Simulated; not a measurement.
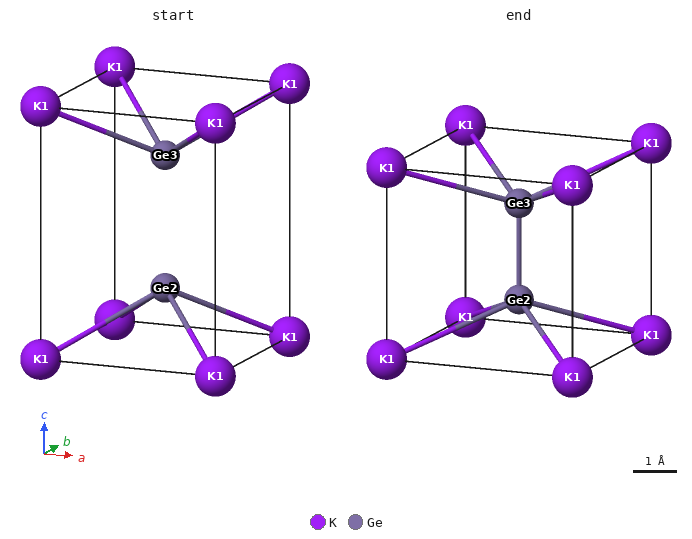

The structure of crystalline KGe2 (a generated structure, set up in P4/mmm) before (left) and after (right) a relaxation, at one scale.

A ball-and-stick model of the cell of the calculation, seen slightly off an axis.

Computed with DFT PBE+D3(BJ), scalar-relativistic, plane waves, PAW. Set-up: plane-wave cutoff 420 eV; k-point mesh 10 × 10 × 8; occupations gaussian; smearing width 0.1 eV; no spin polarisation; cell and atoms relaxed; force threshold 0.01 eV/Å; at most 80 steps.

Summarise the run.

Answer. Over 10 accepted moves (11 points after the start) the energy falls by 1.557 eV per cell of the calculation. Largest force component: 0.19 eV/Å at the start, 0.00026 eV/Å at the end. The pressure goes from −3.20 to 0.02 GPa. At 1 point the geometry stayed and the basis and grid were re-selected for the new cell (energy shift of 0.3 meV per cell of the calculation at most each time). The largest moves relative to the cell, 0.052 Å, are those of Ge2 and Ge3. Ge3 goes along −c. K stays in place. Cell: a = b 4.516 → 4.802 Å (+6.3 %), c 6.180 → 4.686 Å (−24.2 %). Volume −14.3 %. Near-neighbour distances that change, for instance: Ge2–Ge3 3.240 → 2.352 Å, Ge2–Ge3 (another image) 2.940 → 2.334 Å, K1–Ge2 3.515 → 3.590 Å. New near contacts form: Ge2–Ge3 (2.94 → 2.33 Å), Ge2–Ge3 (3.24 → 2.35 Å). Bond angles that change, for instance: K1–Ge3–K1 130.6° → 142.1°, K1–Ge3–K1 79.9° → 83.9°. The space group stays P4/mmm (No. 123). The run took 3.1 min on 1 thread of Intel(R) Xeon(R) Platinum 8375C CPU @ 2.90GHz (Ice Lake), on a shared host, peak memory 0.61 GiB.
